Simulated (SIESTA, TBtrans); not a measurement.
# Green-function transport: 5 atomic layers of Ge(001), Ge-terminated, between Pd(100) leads (relaxed at zero bias, lead layers held), part 2 of 3

Which level of theory is enough for the transmission of 5 atomic layers of Ge(001), Ge-terminated, between Pd(100) leads (relaxed at zero bias, lead layers held)? The current runs along the third cell vector; the first and last atoms are layers of the leads.

SIESTA 5.4.2 and TBtrans 5.4.2; PBE, numerical atomic orbitals (DZP), PseudoDojo norm-conserving files converted to PSML; other levels are named step by step (the session's first sound run).

So far. Step 2 (Relaxation with the leads held): The path lists 8 of the run's 9 geometries; the energy of the last one is missing from the table. From the first geometry to the last the energy changes by -0.593 eV. Step 3 (The electrode): SIESTA lists orbital radii in bohr. The longest on the lead's atoms, 7.50 bohr, is 3.97 Å, so two such orbitals overlap up to 7.94 Å; the nearest atoms of layers two apart are 10.05 Å apart.

In doubt: a PseudoDojo file used here is known to give poor structures and forces, which bears on pressures, cells, forces and phonons.

### 4. Self-consistent junction, 0 V, case PBE, DZP, periodic

This step: PBE, numerical atomic orbitals (DZP), PseudoDojo norm-conserving files converted to PSML; periodic run of the junction (SIESTA 5.4.2).

System of this step: 5 atomic layers of Ge(001), Ge-terminated, between Pd(100) leads as built, then relaxed. The cell holds 31 atoms: 26 Pd and 5 Ge. Cell: a = 3.940 Å, b = 3.940 Å, c = 33.174 Å, α = 90.0°, β = 90.0°, γ = 90.0°. Regions: left electrode layer, 8 atoms (8 Pd); scattering region, 15 atoms (10 Pd and 5 Ge); right electrode layer, 8 atoms (8 Pd). The structure's axis is c.

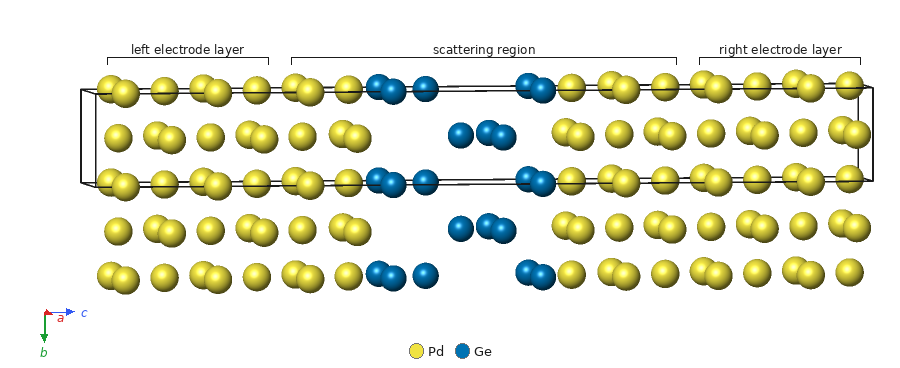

The cell of this step (palladium yellow, germanium blue). 1×2×1 cells are drawn. Some periodic images of atoms are drawn too.

The junction runs as a periodic cell, and its Hamiltonian is saved for the transmission.

DEV.fdf reads:

```
SystemLabel DEV
NumberOfAtoms 31
NumberOfSpecies 2
%block ChemicalSpeciesLabel
  1 46 Pd
  2 32 Ge
%endblock ChemicalSpeciesLabel
LatticeConstant 1.0 Ang
%block LatticeVectors
  3.940000 0.000000 0.000000
  0.000000 3.940000 0.000000
  0.000000 0.000000 33.173640
%endblock LatticeVectors
AtomicCoordinatesFormat Ang
%block AtomicCoordinatesAndAtomicSpecies
  0.000000 0.000000 0.985000 1
  1.970000 1.970000 0.985000 1
  1.970000 0.000000 2.955000 1
  0.000000 1.970000 2.955000 1
  0.000000 0.000000 4.925000 1
  1.970000 1.970000 4.925000 1
  1.970000 0.000000 6.895000 1
  0.000000 1.970000 6.895000 1
  -0.000000 0.000000 8.859015 1
  1.970000 1.970000 8.841709 1
  1.970000 0.000000 10.812870 1
  -0.000000 1.970000 10.875653 1
  -0.000000 -0.000000 12.410207 2
  1.970000 0.000000 14.096325 2
  1.970000 1.970000 15.600906 2
  0.000000 1.970000 17.106188 2
  -0.000000 0.000000 18.793237 2
  1.970000 0.000000 20.329048 1
  0.000000 1.970000 20.389132 1
  0.000000 -0.000000 22.340943 1
  1.970000 1.970000 22.358502 1
  1.970000 0.000000 24.321163 1
  0.000000 1.970000 24.307905 1
  0.000000 0.000000 26.278640 1
  1.970000 1.970000 26.278640 1
  1.970000 0.000000 28.248640 1
  0.000000 1.970000 28.248640 1
  0.000000 0.000000 30.218640 1
  1.970000 1.970000 30.218640 1
  1.970000 0.000000 32.188640 1
  0.000000 1.970000 32.188640 1
%endblock AtomicCoordinatesAndAtomicSpecies
XC.Functional GGA
XC.Authors PBE
PAO.BasisSize DZP
PAO.EnergyShift 0.01 Ry
PAO.SplitNorm 0.15
Mesh.Cutoff 300 Ry
ElectronicTemperature 300 K
Spin non-polarized
MaxSCFIterations 200
SCF.MustConverge true
SCF.DM.Tolerance 0.0001
SCF.H.Tolerance 0.001 eV
SCF.Mixer.Method Pulay
SCF.Mixer.Weight 0.05
SCF.Mixer.History 10
WriteMullikenPop 1
%block kgrid.MonkhorstPack
  8 0 0 0.0
  0 8 0 0.0
  0 0 2 0.0
%endblock kgrid.MonkhorstPack
%block TS.Elecs
  Left
  Right
%endblock TS.Elecs
%block TS.Elec.Left
  HS ELEC.TSHS
  DM-init bulk
  chemical-potential Left
  semi-inf-direction -A3
  electrode-position 1
  bulk true
  Eta 0.0001 eV
  Out-of-core true
  tbt.Out-of-core false
%endblock TS.Elec.Left
%block TS.Elec.Right
  HS ELEC.TSHS
  DM-init bulk
  chemical-potential Right
  semi-inf-direction +A3
  electrode-position end -1
  bulk true
  Eta 0.0001 eV
  Out-of-core true
  tbt.Out-of-core false
%endblock TS.Elec.Right
%block TS.ChemPots
  Left
  Right
%endblock TS.ChemPots
%block TS.ChemPot.Left
  mu V/2
  contour.eq
    begin
      C-Left
      T-Left
    end
%endblock TS.ChemPot.Left
%block TS.Contour.C-Left
  part circle
  from -110.0 eV + V/2 to -10 kT + V/2
  points 40
  method g-legendre
%endblock TS.Contour.C-Left
%block TS.Contour.T-Left
  part tail
  from prev to inf
  points 10
  method g-fermi
%endblock TS.Contour.T-Left
%block TS.ChemPot.Right
  mu -V/2
  contour.eq
    begin
      C-Right
      T-Right
    end
%endblock TS.ChemPot.Right
%block TS.Contour.C-Right
  part circle
  from -110.0 eV - V/2 to -10 kT - V/2
  points 40
  method g-legendre
%endblock TS.Contour.C-Right
%block TS.Contour.T-Right
  part tail
  from prev to inf
  points 10
  method g-fermi
%endblock TS.Contour.T-Right
TS.Elecs.Neglect.Principal true
TS.Contours.Eq.Pole 2.5 eV
%block TS.Contours.nEq
  neq
%endblock TS.Contours.nEq
%block TS.Contour.nEq.neq
  part line
  from -|V|/2 - 5 kT to |V|/2 + 5 kT
  delta 0.02 eV
  method mid-rule
%endblock TS.Contour.nEq.neq
Diag.ParallelOverK true
SaveElectrostaticPotential true
DM.UseSaveDM true
SolutionMethod diagon
TS.HS.Save true
```

Started as:

```sh
$ OMP_NUM_THREADS=1 mpirun -n 4 siesta DEV.fdf > periodic.scf0.out
```

The program printed:

```text
[set-up: chosen lines alone; mixer, timer, moment and ruler lines and repeats of a warning are left out throughout]
                           *  WELCOME TO SIESTA  *
reinit: Reading from file DEV.fdf
reinit: System Label: DEV
Semicore shell(s) with  8 electrons included in the valence for Pd
Semicore shell(s) with 10 electrons included in the valence for Ge
# WARNING: This information might be incomplete!
siesta: System type = bulk
initatomlists: Number of atoms, orbitals, and projectors:     31   584   558
redata: Spin configuration                          = none
redata: Mesh Cutoff                                 =   300.0000 Ry
redata: Max. number of SCF Iter                     =      200
Total number of electrons:   538.000000
siesta: k-grid: Number of k-points = 77
Attempting to read DM from file... Failed...
InitMesh: MESH = 48 x 48 x 360 = 829440
InitMesh: Mesh cutoff (required, used) =   300.000   325.477 Ry
[...]
iscf     Eharris(eV)        E_KS(eV)     FreeEng(eV)     dDmax    Ef(eV) dHmax(eV)
   scf:    1  -107654.251776  -107906.910324  -107907.030614  0.963056 -4.793361 60.844670
   scf:    2   -94563.243075  -103788.647684  -103788.713650  0.524606 -3.676755449.384868
   scf:    3  -105860.569403  -107746.287949  -107746.383125  0.436728 -4.510326 92.970732
   scf:    4  -107931.382865  -107971.797820  -107971.916206  0.190794 -4.710819 13.941423
   scf:    5  -107962.530072  -107972.657385  -107972.775916  0.023164 -4.714562 12.682286
   scf:    6  -107958.961501  -107972.260278  -107972.383375  0.053678 -4.793036 13.878527
   scf:    7  -107979.314829  -107976.842822  -107976.964252  0.014671 -4.792596  7.003426
   scf:    8  -107940.857615  -107967.832850  -107967.953276  0.063643 -4.926470 22.707108
   scf:    9  -107973.167269  -107971.021104  -107971.142196  0.026372 -5.002078 19.779965
   scf:   10  -107944.167567  -107972.825749  -107972.951567  0.069712 -5.123421 16.110140
   scf:   11  -107981.972314  -107979.140557  -107979.264187  0.018605 -5.154748  5.182160
   scf:   12  -107979.609350  -107979.731875  -107979.854634  0.007116 -5.155753  0.502610
   scf:   13  -107979.725044  -107979.736212  -107979.859501  0.007454 -5.156725  0.691028
   scf:   14  -107979.731807  -107979.748289  -107979.872262  0.010443 -5.158664  0.718120
   scf:   15  -107979.762462  -107979.758969  -107979.883539  0.010532 -5.159475  0.234918
   scf:   16  -107979.755174  -107979.758166  -107979.883276  0.007085 -5.160818  0.243699
   scf:   17  -107979.759410  -107979.759577  -107979.884816  0.000947 -5.161118  0.072751
   scf:   18  -107979.759634  -107979.759620  -107979.884940  0.000847 -5.160674  0.055799
   scf:   19  -107979.759668  -107979.759661  -107979.885063  0.000969 -5.161107  0.043672
   scf:   20  -107979.759674  -107979.759672  -107979.885109  0.000250 -5.160987  0.025051
   scf:   21  -107979.759607  -107979.759655  -107979.885135  0.000238 -5.161345  0.025695
   scf:   22  -107979.759581  -107979.759631  -107979.885159  0.000396 -5.161732  0.019638
   scf:   23  -107979.759671  -107979.759656  -107979.885168  0.000183 -5.161611  0.010414
   scf:   24  -107979.759570  -107979.759615  -107979.885186  0.000303 -5.161824  0.006603
   scf:   25  -107979.759581  -107979.759598  -107979.885190  0.000126 -5.161752  0.005215
   scf:   26  -107979.759580  -107979.759590  -107979.885193  0.000185 -5.161611  0.004137
   scf:   27  -107979.759579  -107979.759584  -107979.885194  0.000058 -5.161593  0.003558
   scf:   28  -107979.759572  -107979.759578  -107979.885194  0.000061 -5.161630  0.003709
   scf:   29  -107979.759556  -107979.759567  -107979.885195  0.000045 -5.161676  0.001137
   scf:   30  -107979.759555  -107979.759561  -107979.885195  0.000035 -5.161697  0.000822
SCF Convergence by DM+H criterion
max |DM_out - DM_in|         :     0.0000347515
max |H_out - H_in|      (eV) :     0.0008223388
SCF cycle converged after 30 iterations
[...]
siesta: E_KS(eV) =          -107979.7596
[...]
Max    0.206888    constrained
[...]
siesta: Final energy (eV):
siesta:  Band Struct. =  -16891.701405
siesta:       Kinetic =   41238.732033
siesta:       Hartree =   69209.832960
siesta:         Edftu =       0.000000
siesta:       Eso     =       0.000000
siesta:    Ext. field =       0.000000
siesta:         Exch. =  -16924.312797
siesta:         Corr. =   -1004.810705
siesta:     Bulk bias =       0.000000
siesta:   Exch.-corr. =  -17929.123502
siesta:  Ion-electron = -182199.169164
siesta:       Ion-ion =  -18300.031887
siesta:       Ekinion =       0.000000
siesta: D3 dispersion =       0.000000
siesta:         Total = -107979.759561
siesta:         Fermi =      -5.161697
siesta: Atomic forces (eV/Ang):
siesta:      1    0.000000   -0.000000    0.012619
siesta:      2    0.000000   -0.000000    0.031257
siesta:      3    0.000000    0.000000    0.002929
siesta:      4   -0.000000   -0.000000    0.003001
siesta:      5    0.000000   -0.000000   -0.030562
siesta:      6   -0.000000   -0.000000    0.002818
siesta:      7    0.000000    0.000000   -0.116140
siesta:      8    0.000000    0.000000   -0.193269
siesta:      9   -0.000000   -0.000000    0.053480
siesta:     10   -0.000000    0.000000    0.054075
siesta:     11    0.000000    0.000000   -0.050606
siesta:     12   -0.000000    0.000000   -0.037980
siesta:     13    0.000000    0.000000    0.196295
siesta:     14    0.000000    0.000000   -0.206888
siesta:     15   -0.000000   -0.000000    0.002984
siesta:     16   -0.000000   -0.000000    0.203170
siesta:     17    0.000000   -0.000000   -0.193712
siesta:     18    0.000000    0.000000    0.014104
siesta:     19   -0.000000   -0.000000    0.032707
siesta:     20   -0.000000    0.000000    0.012118
siesta:     21    0.000000   -0.000000    0.013145
siesta:     22    0.000000   -0.000000    0.060929
siesta:     23    0.000000   -0.000000    0.108953
siesta:     24    0.000000   -0.000000    0.053695
siesta:     25   -0.000000    0.000000    0.019896
siesta:     26   -0.000000    0.000000   -0.005232
siesta:     27    0.000000    0.000000   -0.002603
siesta:     28    0.000000    0.000000   -0.004139
siesta:     29   -0.000000    0.000000   -0.023064
siesta:     30   -0.000000   -0.000000   -0.013389
siesta:     31    0.000000   -0.000000    0.001262
siesta: ----------------------------------------
siesta:    Tot    0.000000    0.000000    0.001851
[...]
WARNING: BASIS_ENTHALPY and BASIS_HARRIS_ENTHALPY files are deprecated. They will be removed in future releases.
[...]
Mulliken Atomic Populations:
Atom #   charge [q] valence [e]  Species
     1    -0.000009   18.000009  Pd
     2    -0.001186   18.001186  Pd
     3     0.000253   17.999747  Pd
     4     0.001104   17.998896  Pd
     5    -0.000535   18.000535  Pd
     6     0.000675   17.999325  Pd
     7     0.007054   17.992946  Pd
     8     0.008071   17.991929  Pd
     9    -0.114584   18.114584  Pd
    10    -0.022070   18.022070  Pd
    11     0.110165   17.889835  Pd
    12     0.021594   17.978406  Pd
    13    -0.097771   14.097771  Ge
    14     0.087521   13.912479  Ge
    15    -0.001052   14.001052  Ge
    16     0.086965   13.913035  Ge
    17    -0.096874   14.096874  Ge
    18     0.023224   17.976776  Pd
    19     0.108889   17.891111  Pd
    20    -0.114413   18.114413  Pd
    21    -0.021917   18.021917  Pd
    22     0.007217   17.992783  Pd
    23     0.007108   17.992892  Pd
    24    -0.001205   18.001205  Pd
    25     0.000022   17.999978  Pd
    26     0.001689   17.998311  Pd
    27     0.001738   17.998262  Pd
    28    -0.000593   18.000593  Pd
    29    -0.001764   18.001764  Pd
    30     0.000304   17.999696  Pd
    31     0.000377   17.999623  Pd
--------------------
 Total     0.000000
[...]
Job completed
Job completed
```

The job ended after 7.4 min (4 MPI ranks of Arm Neoverse V2, shared host; peak memory 1.5 GiB).

Numbers from this step:

```yaml
free_energy: -107979.8852 eV
fermi_energy: -5.162 eV
orbitals: 584
lead_step: -0.001291 eV
```

This run is periodic; the leads' self-energies come in only at the next step. Counted from each run's Fermi level, the end layer's on-site energies lie 0.0013 eV from those of the bulk electrode, a small step on average.

### 5. Transmission at zero bias, case PBE, DZP, periodic

This step: PBE, numerical atomic orbitals (DZP), PseudoDojo norm-conserving files converted to PSML; Hamiltonian of the periodic cell between leads' self-energies (TBtrans 5.4.2).

T(E) comes from the Green function of the saved Hamiltonian with both leads attached, energy by energy.

TBT.fdf reads:

```
TS.Voltage 0 eV
TBT.HS DEV.TSHS
%block TBT.k
  14 0 0 0.0
  0 14 0 0.0
  0 0 1 0.0
%endblock TBT.k
%block TBT.Contour.line
  from -1.02 eV to 1.02 eV
  delta 0.04 eV
  method mid-rule
%endblock TBT.Contour.line
TBT.T.Bulk true
TBT.DOS.Gf true
TBT.T.Eig 0
TBT.Elecs.Eta 0.0001 eV
%include DEV.fdf
```

Started as:

```sh
$ OMP_NUM_THREADS=1 mpirun -n 4 tbtrans TBT.fdf > periodic.tbt0.out
```

The program printed:

```text
[set-up: chosen lines alone; mixer, timer, moment and ruler lines and repeats of a warning are left out throughout]
                           *  WELCOME TO TBtrans  *
reinit: Reading from file TBT.fdf
reinit: System Label: DEV
tbt: Number of transport k-points = 100
tbt: Electronic temperature (reference)             =  300.0000 K
tbt: No applied bias
tbt:           >> Electrodes <<
tbt: >> Left
tbt:   Chemical shift                               =    0.000000 eV
tbt:   Electronic temperature                       =  300.000000 K
tbt:   Electrode self-energy imaginary Eta          =  0.1000E-03 eV
tbt: >> Right
tbt:   Chemical shift                               =    0.000000 eV
tbt:   Electronic temperature                       =  300.000000 K
tbt:   Electrode self-energy imaginary Eta          =  0.1000E-03 eV
ts:              >> TBtrans contour <<
 Left principal cell is perfect!
 Right principal cell is perfect!
Region (15): [A]-device
  [ 9 -- 23 ]
  [ 1 -- 8 ]
  [ 9 -- 14 ]
  [ 24 -- 31 ]
  [ 17 -- 23 ]
Region (3): [TRI] device region
tbt: [memory] sum of electrode and sparse: 14.450 MB
tbt: Estimated file size of DEV.TBT.nc: 11.430 MB
[...]
Currents (ensure entire Fermi function window):
Left -> Right, V [V] / I [A]:  0.00000     V /  0.00000     A
Left -> Right, V [V] / P [W]:  0.00000     V /  0.00000     W
```

Run time: 6.8 min. Hardware: 4 MPI ranks; peak memory 0.24 GiB.

This step gave:

* transmission at the Fermi level: 0.4580
* open channels of the lead: 3.163
* conductance: 0.4619 G₀
* conductance per area: 2.31e14 S/m²

One spin. The transmission by energy, zero at the Fermi level:

| energy (eV) | transmission |
| --- | --- |
| -1.000 | 0.703 |
| -0.840 | 0.801 |
| -0.800 | 0.702 |
| -0.600 | 0.648 |
| -0.560 | 0.680 |
| -0.400 | 0.627 |
| -0.200 | 0.567 |
| 0.000 | 0.458 |
| 0.200 | 0.348 |
| 0.400 | 0.401 |
| 0.600 | 0.424 |
| 0.800 | 0.440 |
| 1.000 | 0.495 |

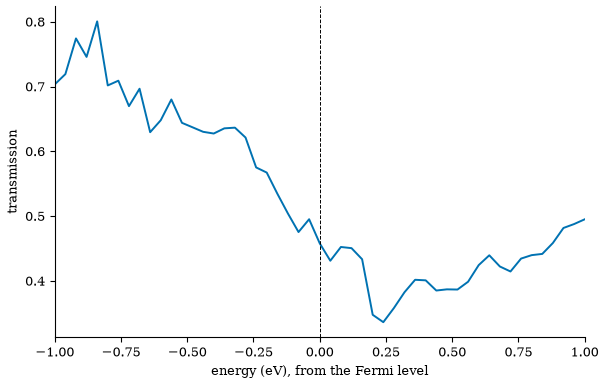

Transmission, plotted against energy.

At the mean Fermi level; k in fractions of b1, b2. Transmission by k, the first 40 of 100 rows:

| k1 | k2 | weight | t |
| --- | --- | --- | --- |
| -0.4286 | 0 | 0.0102 | 1.238 |
| -0.3571 | 0 | 0.0102 | 1.263 |
| -0.2857 | 0 | 0.0102 | 0.4528 |
| -0.2143 | 0 | 0.0102 | 0.06509 |
| -0.1429 | 0 | 0.0102 | 0.5782 |
| -0.07143 | 0 | 0.0102 | 0.8369 |
| 0 | 0 | 0.005102 | 0.8337 |
| 0.5 | 0 | 0.005102 | 1.22 |
| -0.4286 | 0.07143 | 0.0102 | 1.305 |
| -0.3571 | 0.07143 | 0.0102 | 0.531 |
| -0.2857 | 0.07143 | 0.0102 | 0.6458 |
| -0.2143 | 0.07143 | 0.0102 | 0.4776 |
| -0.1429 | 0.07143 | 0.0102 | 0.1029 |
| -0.07143 | 0.07143 | 0.0102 | 0.9221 |
| 0 | 0.07143 | 0.0102 | 0.8298 |
| 0.07143 | 0.07143 | 0.0102 | 0.9221 |
| 0.1429 | 0.07143 | 0.0102 | 0.1029 |
| 0.2143 | 0.07143 | 0.0102 | 0.4776 |
| 0.2857 | 0.07143 | 0.0102 | 0.6458 |
| 0.3571 | 0.07143 | 0.0102 | 0.531 |
| 0.4286 | 0.07143 | 0.0102 | 1.305 |
| 0.5 | 0.07143 | 0.0102 | 1.36 |
| -0.4286 | 0.1429 | 0.0102 | 0.4151 |
| -0.3571 | 0.1429 | 0.0102 | 0.3618 |
| -0.2857 | 0.1429 | 0.0102 | 0.6375 |
| -0.2143 | 0.1429 | 0.0102 | 0.9533 |
| -0.1429 | 0.1429 | 0.0102 | 0.8147 |
| -0.07143 | 0.1429 | 0.0102 | 0.1701 |
| 0 | 0.1429 | 0.0102 | 0.5812 |
| 0.07143 | 0.1429 | 0.0102 | 0.1701 |
| 0.1429 | 0.1429 | 0.0102 | 0.8147 |
| 0.2143 | 0.1429 | 0.0102 | 0.9533 |
| 0.2857 | 0.1429 | 0.0102 | 0.6375 |
| 0.3571 | 0.1429 | 0.0102 | 0.3618 |
| 0.4286 | 0.1429 | 0.0102 | 0.4151 |
| 0.5 | 0.1429 | 0.0102 | 0.5651 |
| -0.4286 | 0.2143 | 0.0102 | 0.188 |
| -0.3571 | 0.2143 | 0.0102 | 0.08966 |
| -0.2857 | 0.2143 | 0.0102 | 0.3923 |
| -0.2143 | 0.2143 | 0.0102 | 0.9573 |

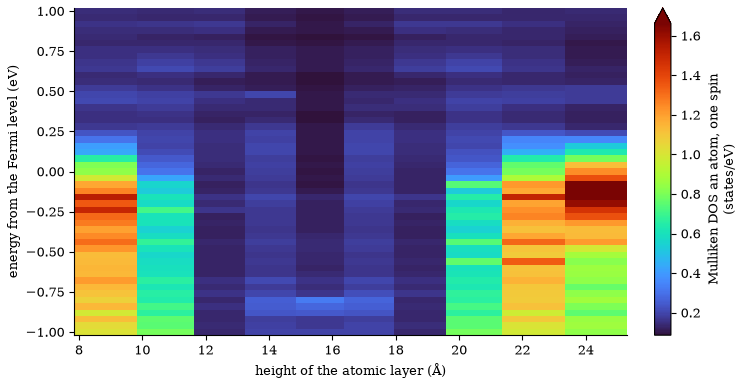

Mulliken DOS an atom, one spin over height of the atomic layer and energy from the Fermi level.

One spin. Table of open channels of the lead by energy, zero at the Fermi level:

| energy (eV) | open channels of the lead |
| --- | --- |
| -1.000 | 4.45 |
| -0.800 | 4.30 |
| -0.600 | 4.65 |
| -0.400 | 4.77 |
| -0.200 | 4.65 |
| 0.000 | 3.16 |
| 0.200 | 1.68 |
| 0.400 | 1.23 |
| 0.600 | 1.29 |
| 0.800 | 1.33 |
| 1.000 | 1.45 |

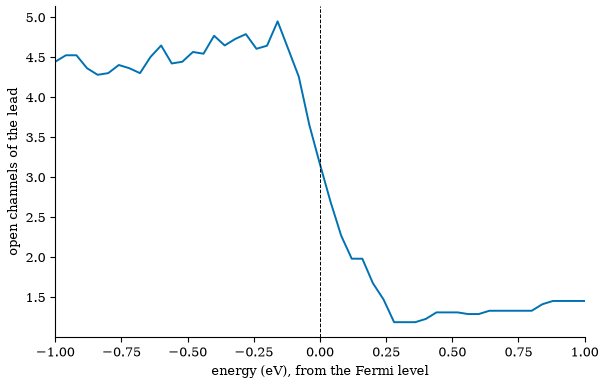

Open channels of the lead, plotted against energy.

The density of states, device has structure finer than the step of the table below, so its rows give means over 0.2 eV, whole bins alone (the curve runs from -1 to 1 eV). Peaks (eV: height): -0.44: 11.3, -0.16: 13.8.

One spin; device region. Density of states, device against energy, zero at the Fermi level; means over each step:

| energy (eV) | density of states, device (states/eV) |
| --- | --- |
| -0.8 | 9.64 |
| -0.6 | 9.55 |
| -0.4 | 10.3 |
| -0.2 | 11.8 |
| 0.0 | 8.22 |
| 0.2 | 3.61 |
| 0.4 | 2.31 |
| 0.6 | 2.19 |
| 0.8 | 1.98 |

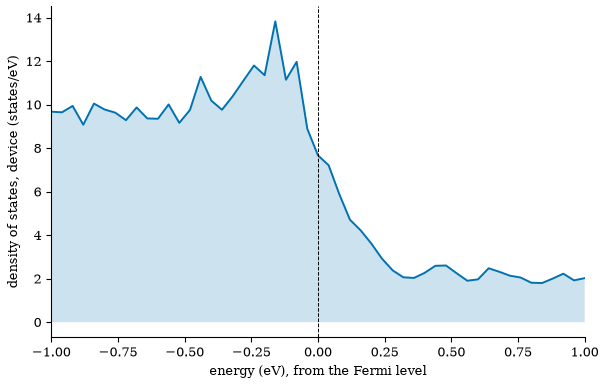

Density of states, device against energy.

The conductance is 0.462 G0. By hand: With G0 = 2e²/h = 77.48 µS, G = 0.462 × 77.48 µS = 35.8 µS, a resistance of 27.9 kΩ a cell. Per area that is a resistance of 0.00434 Ω µm², or 3.71 fΩ m² once the contact resistance of the lead's 3.189 channels (thermal mean) is taken off.

### 6. The junction at zero bias, case basis SZP

This step: PBE, numerical atomic orbitals (SZP), PseudoDojo norm-conserving files converted to PSML; periodic run of the junction (SIESTA 5.4.2).

Changed here: basis SZP. A smaller basis is cheaper as a rule and a larger one more complete; the conductance shows what that is worth. The electrode was run again at this level first.

Changes to DEV.fdf since step 4:

```diff
@@ -49,3 +49,3 @@
 XC.Authors PBE
-PAO.BasisSize DZP
+PAO.BasisSize SZP
 PAO.EnergyShift 0.01 Ry
```

Started as:

```sh
$ OMP_NUM_THREADS=1 mpirun -n 4 siesta DEV.fdf > szp.scf0.out
```

The program printed:

```text
[...]
initatomlists: Number of atoms, orbitals, and projectors:     31   408   558
siesta: k-grid: Number of k-points = 77
Attempting to read DM from file... Failed...
InitMesh: MESH = 48 x 48 x 360 = 829440
[...]
iscf     Eharris(eV)        E_KS(eV)     FreeEng(eV)     dDmax    Ef(eV) dHmax(eV)
[...]
scf:   29  -107970.090615  -107970.090626  -107970.221695  0.000146 -5.488742  0.002506
   scf:   30  -107970.090617  -107970.090621  -107970.221695  0.000018 -5.488788  0.001557
   scf:   31  -107970.090619  -107970.090620  -107970.221695  0.000007 -5.488785  0.001281
   scf:   32  -107970.090615  -107970.090617  -107970.221695  0.000010 -5.488801  0.000677
[...]
SCF Convergence by DM+H criterion
max |DM_out - DM_in|         :     0.0000100110
max |H_out - H_in|      (eV) :     0.0006773129
SCF cycle converged after 32 iterations
siesta:         Total = -107970.090617
siesta:         Fermi =      -5.488801
Job completed
```

It took 3.4 min on 4 MPI ranks; peak memory 1.3 GiB.

This step gave:

```
free energy  : -107970.2217 eV
Fermi energy : -5.489 eV
orbitals     : 408
lead step    : 0.003433 eV
```

Counted from each run's Fermi level, the end layer's on-site energies lie 0.0034 eV from those of the bulk electrode, a small step on average. The largest force on an atom between the electrode layers is 0.34 eV/Å.

[end of part 2 of 3]

[Logs are printed without paths, hosts, clocks, repeated set-up lines and the standing remarks that a program may print on its own settings, such as how far it seeks lower states.]

[Hosts, paths, dates, database ids (printed as entryN), source tags and the programs' standing remarks are cut or masked in the printed files.]

[The hand estimate by Mott's formula is printed only where it lies within 25 % of the full integral.]
